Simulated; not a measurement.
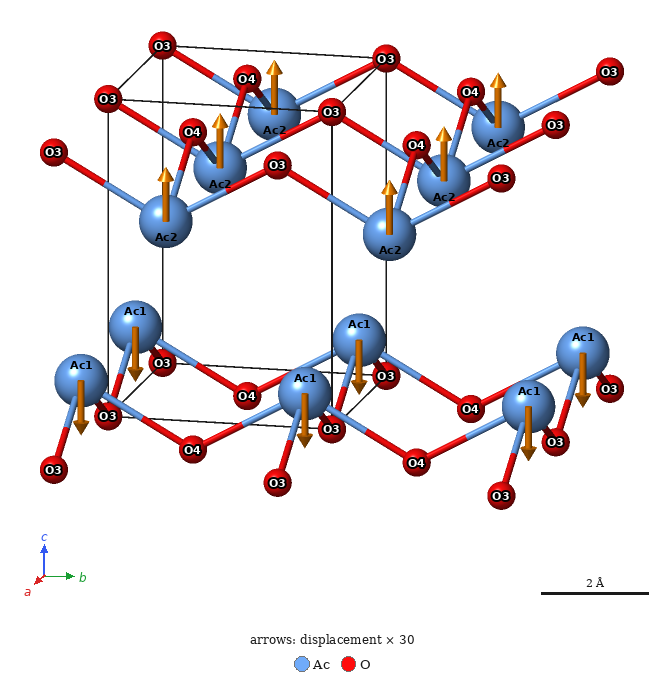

This is a relaxation of a crystal of AcO (built on the PbO type) (coarse preliminary run). The starting structure is drawn; orange arrows show the displacements (the part carried along by the change of the cell is left out), 30 times their true length.

The picture is a ball-and-stick view of the cell of the calculation, repeated 2 × 2 × 1 with one cell outlined, seen slightly off an axis.

Case: volume 28.925 Å^3/atom.

Theory: DFT PBEsol, scalar-relativistic, plane waves, PAW.

Input
```yaml
crystal:
  lattice:
    - [4.3360053446, 0.0, 0.0]
    - [0.0, 4.3360053446, 0.0]
    - [0.0, 0.0, 6.1540059724]
  atoms:
    - { symbol: Ac, position: [0.5, 0.0, 0.1964552146] }
    - { symbol: Ac, position: [0.0, 0.5, 0.8035447854] }
    - { symbol: O, position: [0.0, 0.0, 0.0] }
    - { symbol: O, position: [0.5, 0.5, 0.0] }
basis:
  ecutwfc: 600
  ecutrho_ratio: 5
kpoints:
  mp_grid: { grid: [4, 4, 4] }
hamiltonian:
  xc: pbesol
scf:
  occupations: { method: gaussian, width: 0.05 }
output:
  forces: true
  stress: true
  eigenvalues: true
relax:
  f_tol: 0.04
  max_steps: 40
  cell: { stress_tol: 0.4, fix: [volume] }
```

Run as
```bash
dft run input.yaml --threads 4 --pin off --max-ram 4096MiB --backend cpu --events-out ev --progress --plain --runs-dir out
```

### Which element moves most?

Actinium: up to 0.035 Å, against 0.000 Å for oxygen.

### What happened in the run?

The largest moves relative to the cell, 0.035 Å, are those of Ac1 and Ac2. Ac2 goes along +c. O stays in place. The drawn cell changes at constant volume: a = b 4.336 → 4.327 Å (−0.2 %), c 6.154 → 6.180 Å (+0.4 %). Some distances before and after: Ac1–O3 2.482 → 2.464 Å. The space group stays P4/nmm (No. 129). Over 1 accepted move (3 points after the start) the energy falls by 23.2 meV per cell of the calculation. Largest force component: 0.56 eV/Å at the start, 0.027 eV/Å at the end. Pressure: −1.54 GPa at the start and −0.23 GPa at the end. The line search rejected the trial step at point 1 of the run. At 1 point the geometry stayed and the basis and grid were re-selected for the new cell (energy shift of less than 0.05 meV per cell of the calculation at most each time).

Cost: the PBEsol fixed-volume relaxation behind this (4 atoms in its input) took 7.9 s of wall time on 4 threads of Intel Xeon Platinum 8488C (Sapphire Rapids), with a peak memory of 0.79 GiB. The host was shared with other jobs. The program was a development build.
